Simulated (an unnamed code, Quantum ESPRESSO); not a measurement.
# BP (F-43m): third-order response, part 2 of 3

Aim: Raman and infrared lines of BP (F-43m).

Quantum ESPRESSO 8.0 development, patched; DFT LDA, scalar-relativistic, plane waves, PseudoDojo norm-conserving pseudopotentials.

So far. Step 2 (A first look): A gap of 1.3 eV opens on this mesh, so the crystal is taken as an insulator; the start stands at -5.5 GPa. Step 4 (Ground state): The cell stands at -0.014 GPa, close enough for phonons. The relaxed cell has a = 4.487 Å (conventional setting).

## Step 5: Linear response at Γ

At q = 0 one unit cell holds all displacements; symmetry groups them into irreducible representations that are solved one by one. The response to a field gives ε∞ and the Born charges, which polar modes need. Third-order response adds the Raman tensors.

The input, ph.in:

```
phonons
&inputph
   prefix = 'x'
   outdir = './tmp'
   fildyn = 'g.dyn'
   tr2_ph = 1.0d-18
   epsil = .true.
   lraman = .true.
   elop = .true.
/
0.000000000000 0.000000000000 0.000000000000
```

Started as:

```bash
$ OMP_NUM_THREADS=1 mpirun -n 4 ph.x -nk 4 -in ph.in > ph.out
```

The program printed:

```text
[banners, grids, parts of the stress and lines that vanish by symmetry left out]
[banner, memory and clock lines left out]
Program PHONON v.8.0dev

     Dynamical matrices for q-points given in input
     (   1q-points):
       N         xq(1)         xq(2)         xq(3)
       1   0.000000000   0.000000000   0.000000000

     ./tmp/x.save/

     IMPORTANT: XC functional enforced from input :
     Exchange-correlation= PW
                           (   1   4   0   0   0   0   0)
     Any further DFT definition will be discarded
     Please, verify this is what you really want

     G-vector sticks info

     Reading collected, re-writing distributed wavefunctions in ./tmp/

     Number and degeneracy of irreps per q-point
       N         xq(1)         xq(2)         xq(3)   N irreps
       1   0.000000000   0.000000000   0.000000000       2
        3   3

     Calculation of q =    0.0000000   0.0000000   0.0000000

     phonons

     bravais-lattice index     =            2
     lattice parameter (alat)  =       8.4788  a.u.
     unit-cell volume          =     152.3880 (a.u.)^3
     number of atoms/cell      =            2
     number of atomic types    =            2
     kinetic-energy cut-off    =      76.0000  Ry
     charge density cut-off    =     304.0000  Ry
     convergence threshold     =      1.0E-18
     beta                      =       0.7000
     number of iterations used =            4
     Exchange-correlation= PW
                           (   1   4   0   0   0   0   0)

     celldm(1)=    8.47885  celldm(2)=    0.00000  celldm(3)=    0.00000
     celldm(4)=    0.00000  celldm(5)=    0.00000  celldm(6)=    0.00000

     crystal axes: (cart. coord. in units of alat)
               a(1) = ( -0.5000  0.0000  0.5000 )
               a(2) = (  0.0000  0.5000  0.5000 )
               a(3) = ( -0.5000  0.5000  0.0000 )

     reciprocal axes: (cart. coord. in units 2 pi/alat)
               b(1) = ( -1.0000 -1.0000  1.0000 )
               b(2) = (  1.0000  1.0000  1.0000 )
               b(3) = ( -1.0000  1.0000 -1.0000 )

     Atoms inside the unit cell:

     Cartesian axes

     site n.  atom      mass           positions (alat units)
        1  B      10.8100   tau(    1) = (    0.00000    0.00000    0.00000  )
        2  P      30.9738   tau(    2) = (   -0.25000    0.25000    0.25000  )

     Computing dynamical matrix for
                    q = (   0.0000000   0.0000000   0.0000000 )

     25 Sym.Ops. (with q -> -q+G )

     G cutoff =  553.5892  (  13635 G-vectors)     FFT grid: ( 36, 36, 36)
     number of k points=    72
                       cart. coord. in units 2pi/alat
        k(    1) = (   0.0000000   0.0000000   0.0000000), wk =   0.0011574
        k(    2) = (  -0.0833333   0.0833333  -0.0833333), wk =   0.0092593
        k(    3) = (  -0.1666667   0.1666667  -0.1666667), wk =   0.0092593
        [... further k-points left out ...]

     PseudoPot. # 1 for B  read from file:
     ./pseudo/B.upf
     Pseudo is Norm-conserving + core correction, Zval =  3.0

     PseudoPot. # 2 for P  read from file:
     ./pseudo/P.upf
     Pseudo is Norm-conserving + core correction, Zval =  5.0

     Mode symmetry, T_d (-43m)  point group:

     Electric field:
     Dielectric constant
     Born effective charges as d Force / d E
     Raman tensor
     Electro-optic tensor

     Atomic displacements:
     There are    2 irreducible representations

     Representation     1      3 modes -  To be done

     Representation     2      3 modes -  To be done

     Alpha used in Ewald sum =   2.8000

     Electric Fields Calculation

     The passes end when |ddv_scf|^2 is under  1.2E-19 (on this mesh; tr2_ph alone asks  1.0E-18)

      iter #   1   av.it.:   6.4
      thresh= 1.000E-02 alpha_mix =  0.700 |ddv_scf|^2 =  5.778E-08

      [... iterations left out ...]
      iter #   8   av.it.:  11.7
      thresh= 7.301E-11 alpha_mix =  0.700 |ddv_scf|^2 =  1.467E-21

     End of electric fields calculation

          Dielectric constant in cartesian axis

          (       9.159268855      -0.000000000       0.000000000 )
          (      -0.000000000       9.159268855      -0.000000000 )
          (       0.000000000      -0.000000000       9.159268855 )

          Effective charges (d Force / dE) in cartesian axis without acoustic sum rule applied (asr)

           atom    1  B     Mean Z*:       -0.64571
      Ex  (       -0.64571        0.00000       -0.00000 )
      Ey  (        0.00000       -0.64571       -0.00000 )
      Ez  (        0.00000       -0.00000       -0.64571 )
           atom    2  P     Mean Z*:        0.64209
      Ex  (        0.64209       -0.00000        0.00000 )
      Ey  (        0.00000        0.64209       -0.00000 )
      Ez  (       -0.00000       -0.00000        0.64209 )

          Effective charges Sum: Mean:       -0.00362
             -0.00362        0.00000       -0.00000
              0.00000       -0.00362       -0.00000
             -0.00000       -0.00000       -0.00362

          Effective charges (d Force / dE) in cartesian axis with asr applied:
           atom    1  B     Mean Z*:       -0.64390
      E*x (       -0.64390        0.00000       -0.00000 )
      E*y (        0.00000       -0.64390       -0.00000 )
      E*z (        0.00000       -0.00000       -0.64390 )
           atom    2  P     Mean Z*:        0.64390
      E*x (        0.64390       -0.00000        0.00000 )
      E*y (       -0.00000        0.64390        0.00000 )
      E*z (       -0.00000        0.00000        0.64390 )

     Calling punch_plot_e
     Writing on file  drho

     Computing Pc [DH,Drho] |psi>

     Derivative coefficient:  0.001000    Threshold: 1.00E-12
     Non-scf  u_k: avg # of iterations = 17.9
     Non-scf Du_k: avg # of iterations = 25.7

          Dielectric constant from finite-differences

          (       9.159196717       0.000000000       0.000000000 )
          (       0.000000000       9.159196717       0.000000000 )
          (       0.000000000       0.000000000       9.159196717 )

              Electro-optic tensor is defined as
            the derivative of the dielectric tensor
              with respect to one electric field
                 units are Rydberg a.u.

            to obtain the static chi^2 multiply by 1/2

            to convert to pm/Volt multiply per 2.7502

          Electro-optic tensor in cartesian axis:

          (       0.000000000       0.000000000       0.000000000 )
          (      -0.000000000      -0.000000000      18.860322337 )
          (       0.000000000      18.860322337       0.000000000 )

          (       0.000000000      -0.000000000      18.860322337 )
          (      -0.000000000      -0.000000000       0.000000000 )
          (      18.860322337       0.000000000      -0.000000000 )

          (       0.000000000      18.860322337       0.000000000 )
          (      18.860322337      -0.000000000      -0.000000000 )
          (       0.000000000       0.000000000       0.000000000 )

          Electro-optic tensor: contribution #   1

          (      -0.000000000      -0.000000000       0.000000000 )
          (       0.000000000       0.000000000      18.752126796 )
          (      -0.000000000      18.752126796       0.000000000 )

          (      -0.000000000       0.000000000      18.752126796 )
          (       0.000000000       0.000000000      -0.000000000 )
          (      18.752126796      -0.000000000       0.000000000 )

          (       0.000000000      18.752126796       0.000000000 )
          (      18.752126796      -0.000000000       0.000000000 )
          (      -0.000000000       0.000000000      -0.000000000 )

          Electro-optic tensor: contribution #   2

          (       0.000000000       0.000000000       0.000000000 )
          (       0.000000000       0.000000000       0.108195541 )
          (      -0.000000000       0.108195541       0.000000000 )

          (       0.000000000       0.000000000       0.108195541 )
          (       0.000000000      -0.000000000       0.000000000 )
          (       0.108195541       0.000000000       0.000000000 )

          (       0.000000000       0.108195541      -0.000000000 )
          (       0.108195541       0.000000000      -0.000000000 )
          (       0.000000000      -0.000000000      -0.000000000 )

     Computing Second order response

      iter #   1   av.it.:   9.9
      thresh= 1.000E-02 alpha_mix =  0.700 |ddv_scf|^2 =  4.326E-07

      [... iterations left out ...]
      iter #   9   av.it.:  12.9
      thresh= 5.346E-11 alpha_mix =  0.700 |ddv_scf|^2 =  1.812E-20

          Raman tensor (au^-1) in cartesian axis

           atom      1
          (      -0.000000000      -0.000000000      -0.000000000 )
          (      -0.000000000      -0.000000000       2.932090888 )
          (      -0.000000000       2.932090888      -0.000000000 )

          (       0.000000000       0.000000000       2.932090888 )
          (       0.000000000       0.000000000       0.000000000 )
          (       2.932090888       0.000000000      -0.000000000 )

          (      -0.000000000       2.932090888      -0.000000000 )
          (       2.932090888      -0.000000000       0.000000000 )
          (       0.000000000      -0.000000000      -0.000000000 )

           atom      2
          (      -0.000000000      -0.000000000       0.000000000 )
          (      -0.000000000      -0.000000000      -2.932720351 )
          (       0.000000000      -2.932720351       0.000000000 )

          (       0.000000000      -0.000000000      -2.932720351 )
          (       0.000000000      -0.000000000       0.000000000 )
          (      -2.932720351       0.000000000      -0.000000000 )

          (      -0.000000000      -2.932720351      -0.000000000 )
          (      -2.932720351       0.000000000      -0.000000000 )
          (      -0.000000000       0.000000000      -0.000000000 )

     Raman tensor (A^2)

     atom #    1    pol.  1
     -0.336953052488E-14     -0.400573558902E-15     -0.110746807461E-14
     -0.153160478404E-14     -0.148447848299E-14      0.995681730985E+01
     -0.730457666232E-15      0.995681730985E+01     -0.374654093326E-14
     atom #    1    pol.  2
      0.730457666232E-15      0.379366723430E-14      0.995681730985E+01
      0.153160478404E-14      0.148447848299E-14      0.153160478404E-14
[...]
atom #    1    pol.  3
[...]
atom #    2    pol.  1
[...]
atom #    2    pol.  2
[...]
atom #    2    pol.  3
[...]
-0.357374449608E-15      0.357374449608E-15     -0.357374449608E-15

     Representation #   1 modes #   1   2   3

     Self-consistent Calculation

     The passes end when |ddv_scf|^2 is under  1.2E-19 (on this mesh; tr2_ph alone asks  1.0E-18)

      iter #   1   av.it.:   6.8
      thresh= 1.000E-02 alpha_mix =  0.700 |ddv_scf|^2 =  4.140E-08

      [... iterations left out ...]
      iter #   8   av.it.:  12.0
      thresh= 7.624E-11 alpha_mix =  0.700 |ddv_scf|^2 =  3.869E-21

     End of self-consistent calculation

     Convergence has been achieved

     Representation #   2 modes #   4   5   6

     Self-consistent Calculation

     The passes end when |ddv_scf|^2 is under  1.2E-19 (on this mesh; tr2_ph alone asks  1.0E-18)

      iter #   1   av.it.:   7.0
      thresh= 1.000E-02 alpha_mix =  0.700 |ddv_scf|^2 =  4.173E-08

      [... iterations left out ...]
      iter #   8   av.it.:  11.9
      thresh= 5.251E-11 alpha_mix =  0.700 |ddv_scf|^2 =  2.357E-21

     End of self-consistent calculation

     Convergence has been achieved

     Number of q in the star =    1
     List of q in the star:
          1   0.000000000   0.000000000   0.000000000

          Dielectric constant in cartesian axis

          (       9.159268855      -0.000000000       0.000000000 )
          (      -0.000000000       9.159268855      -0.000000000 )
          (       0.000000000      -0.000000000       9.159268855 )

          Effective charges (d Force / dE) in cartesian axis without acoustic sum rule applied (asr)

           atom    1  B     Mean Z*:       -0.64571
      Ex  (       -0.64571        0.00000       -0.00000 )
      Ey  (        0.00000       -0.64571       -0.00000 )
      Ez  (        0.00000       -0.00000       -0.64571 )
           atom    2  P     Mean Z*:        0.64209
      Ex  (        0.64209       -0.00000        0.00000 )
      Ey  (        0.00000        0.64209       -0.00000 )
      Ez  (       -0.00000       -0.00000        0.64209 )

          Effective charges Sum: Mean:       -0.00362
             -0.00362        0.00000       -0.00000
              0.00000       -0.00362       -0.00000
             -0.00000       -0.00000       -0.00362

          Effective charges (d Force / dE) in cartesian axis with asr applied:
           atom    1  B     Mean Z*:       -0.64390
      E*x (       -0.64390        0.00000       -0.00000 )
      E*y (        0.00000       -0.64390       -0.00000 )
      E*z (        0.00000       -0.00000       -0.64390 )
           atom    2  P     Mean Z*:        0.64390
      E*x (        0.64390       -0.00000        0.00000 )
      E*y (       -0.00000        0.64390        0.00000 )
      E*z (       -0.00000        0.00000        0.64390 )

     Diagonalizing the dynamical matrix

     q = (    0.000000000   0.000000000   0.000000000 )

 **************************************************************************
     freq (    1) =      -0.015593 [THz] =      -0.520125 [cm-1]
     freq (    2) =      -0.015593 [THz] =      -0.520125 [cm-1]
     freq (    3) =      -0.015593 [THz] =      -0.520125 [cm-1]
     freq (    4) =      24.623570 [THz] =     821.353874 [cm-1]
     freq (    5) =      24.623570 [THz] =     821.353874 [cm-1]
     freq (    6) =      24.623570 [THz] =     821.353874 [cm-1]
 **************************************************************************

     Mode symmetry, T_d (-43m)  point group:

     freq (   1-   3) =         -0.5  [cm-1]   --> T_2  G_15 P_4   I+R
     freq (   4-   6) =        821.4  [cm-1]   --> T_2  G_15 P_4   I+R
```

Numbers from this step:

| Quantity | Value |
| --- | --- |
| miss of the charge sum rule | 0.003620 e |
| largest acoustic frequency at the zone centre before the sum rule | -0.52 cm⁻¹ |
| highest optical zone-centre mode (no LO-TO term) | 821.4 cm⁻¹ |
| lowest optical zone-centre mode | 821.4 cm⁻¹ |
| mean high-frequency dielectric constant | 9.159 |
| largest Born charge in size (third of the trace) | 0.6457 e |

Born charge (rows field, columns displacement), before the sum rule (e), principal values of the symmetric part by kind of site:

```csv
atom,atoms with these values,low,middle,high,mean
B1,1,-0.6457,-0.6457,-0.6457,-0.6457
P2,1,0.6421,0.6421,0.6421,0.6421
```

In full for B1:

```
-0.6457  0.0000  0.0000
 0.0000 -0.6457  0.0000
 0.0000  0.0000 -0.6457
```

High-frequency dielectric tensor:

```
9.16 0.00 0.00
0.00 9.16 0.00
0.00 0.00 9.16
```

The acoustic modes at Γ come out as far as 0.5 cm⁻¹ from zero, where they should vanish, a small numerical error; the Born charges miss their sum rule by 0.0036 e, which is good.

## Step 6: Zone-centre analysis

A rigid shift of the crystal must cost nothing, but grids and finite bases break this; the acoustic sum rule is imposed before the matrix is diagonalised again. With Born charges the intensities follow, and the static dielectric tensor.

The input, dynmat.in:

```
&input
   fildyn = 'g.dyn'
   asr = 'simple'
   fileig = 'dynmat.eig'
   lperm = .true.
/
```

Started as:

```bash
$ dynmat.x -in dynmat.in > dynmat.out
```

The program printed:

```text
[banner, memory and clock lines left out]
Program DYNMAT v.8.0dev

     Reading Dynamical Matrix from file g.dyn
     ...Force constants read
     ...epsilon and Z* read
     ...Raman cross sections read
     A direction for q was not specified:TO-LO splitting will be absent

     Polarizability (A^3 units)
     multiply by 0.268835 for Clausius-Mossotti correction (not under assume_isolated = 'mt')
        14.662077   -0.000000    0.000000
        -0.000000   14.662077   -0.000000
         0.000000   -0.000000   14.662077

     IR activities are in (D/A)^2/amu units
     Raman activities are in A^4/amu units
     multiply Raman by 0.005223 for Clausius-Mossotti correction (not under assume_isolated = 'mt')

# mode   [cm-1]    [THz]      IR          Raman   depol.fact
    1     -0.00   -0.0000    0.0000         0.0000    0.7500
    2     -0.00   -0.0000    0.0000         0.0000    0.7500
    3      0.00    0.0000    0.0000         0.0000    0.7500
    4    821.35   24.6236    1.1937       259.8342    0.7500
    5    821.35   24.6236    1.1937       259.8342    0.7500
    6    821.35   24.6236    1.1937       259.8342    0.7500

Electronic dielectric permittivity tensor (relative, adimensional)
         9.159269   -0.000000    0.000000
        -0.000000    9.159269   -0.000000
         0.000000   -0.000000    9.159269

 ... with zone-center polar mode contributions
         9.326391    0.000000    0.000000
         0.000000    9.326391   -0.000000
         0.000000   -0.000000    9.326391
```

This step gave:

- mean static dielectric constant: 9.326

Unit eigenvectors of the mass-weighted matrix after the sum rule; no LO-TO term. Modes at Γ, with each element's share of the kinetic energy:

| mode | frequency (cm⁻¹) | symmetry | B % | P % |
| --- | --- | --- | --- | --- |
| 1 | 0.0 | acoustic | 26 | 74 |
| 2 | 0.0 | acoustic | 26 | 74 |
| 3 | 0.0 | acoustic | 26 | 74 |
| 4 | 821.4 | T2 | 74 | 26 |
| 5 | 821.4 | T2 | 74 | 26 |
| 6 | 821.4 | T2 | 74 | 26 |

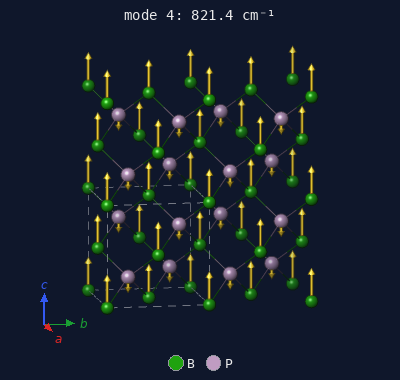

Displacement patterns of mode 4 at Γ; arrows are exaggerated. Bonds to atoms that aren't drawn are left out. 1×2×2 conventional cells are drawn. Some periodic images of atoms are drawn too.

Degenerate modes summed, no LO-TO term. Infrared lines, with heights relative to the strongest:

```csv
position (cm⁻¹),lines merged,label,"IR intensity, relative"
821,3,T2,100
```

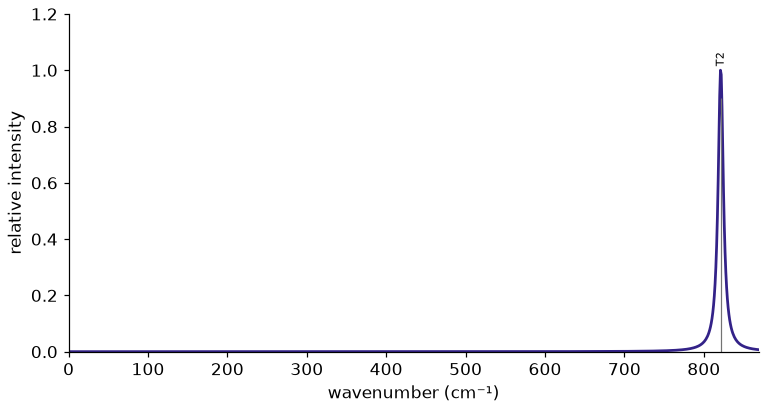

The infrared spectrum, broadened with Lorentzians of width 8 cm⁻¹; bars mark the lines.

Degenerate modes summed. Lines of the Raman spectrum (strongest = 100):

```csv
position (cm⁻¹),lines merged,label,"Raman activity, relative"
821,3,T2,100
```

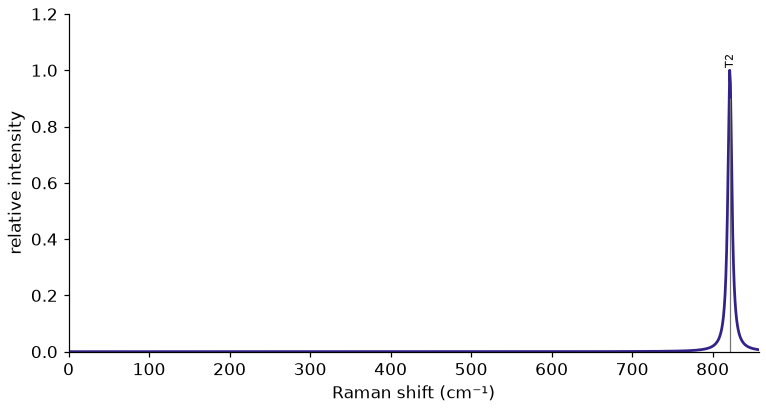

The Raman spectrum, broadened with Lorentzians of width 6 cm⁻¹; bars mark the lines.

Static dielectric tensor (ions relaxed, fixed cell):

```
9.33 0.00 0.00
0.00 9.33 0.00
0.00 0.00 9.33
```

The rule moves no optical mode by more than 0.1 cm⁻¹.

## Step 7: Sum rules set otherwise: a sum rule for molecules or wires on a crystal

This rule also removes rotations, which suits molecules and not a crystal; it is tried to see the harm.

The input, dynmat.in:

```
&input
   fildyn = 'g.dyn'
   asr = 'zero-dim'
   fileig = 'dynmat.eig'
   lperm = .true.
/
```

Started as:

```bash
$ dynmat.x -in dynmat.in > dynmat.out
```

The program printed:

```text
[banner, memory and clock lines left out]
Program DYNMAT v.8.0dev

     Reading Dynamical Matrix from file g.dyn
     ...Force constants read
     ...epsilon and Z* read
     ...Raman cross sections read
     Warning: this looks like a crystal, not a molecule in a box: use asr = 'crystal'
     Acoustic Sum Rule: || Z*(ASR) - Z*(orig)|| =    4.436841E-03
     Acoustic Sum Rule: ||dyn(ASR) - dyn(orig)||=    1.157284E+00
     Message from routine dynmat:
     WARNING: the charges keep any dipole. Ignore the strengths of the modes set to zero; with q typed a rigid rotation may get a frequency
     A direction for q was not specified:TO-LO splitting will be absent

     Polarizability (A^3 units)
     multiply by 0.268835 for Clausius-Mossotti correction (not under assume_isolated = 'mt')
        14.662077   -0.000000    0.000000
        -0.000000   14.662077   -0.000000
         0.000000   -0.000000   14.662077

     IR activities are in (D/A)^2/amu units
     Raman activities are in A^4/amu units
     multiply Raman by 0.005223 for Clausius-Mossotti correction (not under assume_isolated = 'mt')

# mode   [cm-1]    [THz]      IR          Raman   depol.fact
    1     -0.00   -0.0000    0.4939       107.4840    0.7500
    2     -0.00   -0.0000    0.1141        24.8383    0.7500
    3     -0.00   -0.0000    0.3611        78.5856    0.7500
    4      0.00    0.0000    0.7941       172.8697    0.7500
    5      0.00    0.0000    0.6242       135.8908    0.7500
    6    821.35   24.6236    1.1937       259.8342    0.7500

Electronic dielectric permittivity tensor (relative, adimensional)
         9.159269   -0.000000    0.000000
        -0.000000    9.159269   -0.000000
         0.000000   -0.000000    9.159269

 ... with zone-center polar mode contributions
         9.214976   -0.055707   -0.055707
        -0.055707    9.214976    0.055707
        -0.055707    0.055707    9.214976
```

The program raised no error, yet the settings are not those of a careful run.

The fault: a sum rule for molecules or wires on a crystal; 2 optical modes are projected out to zero frequency, as if they were rotations, and the static dielectric tensor is spoilt.

For a crystal the rule has to be 'simple' or 'crystal'.

Zone-centre frequencies as printed; negative means imaginary. Modes:

| mode | frequency (cm⁻¹) |
| --- | --- |
| 1 | 0 |
| 2 | 0 |
| 3 | 0 |
| 4 | 0 |
| 5 | 0 |
| 6 | 821.4 |

(Part 2 of 3 ends here.)

[Host names and launcher messages were left out of these logs when they were recorded.]

[Logs are printed without paths, hosts, clocks, repeated set-up lines and the standing remarks that a program may print on its own settings, such as how far it seeks lower states.]

[Hosts, paths, dates, database ids (printed as entryN), source tags and the programs' standing remarks are cut or masked in the printed files.]
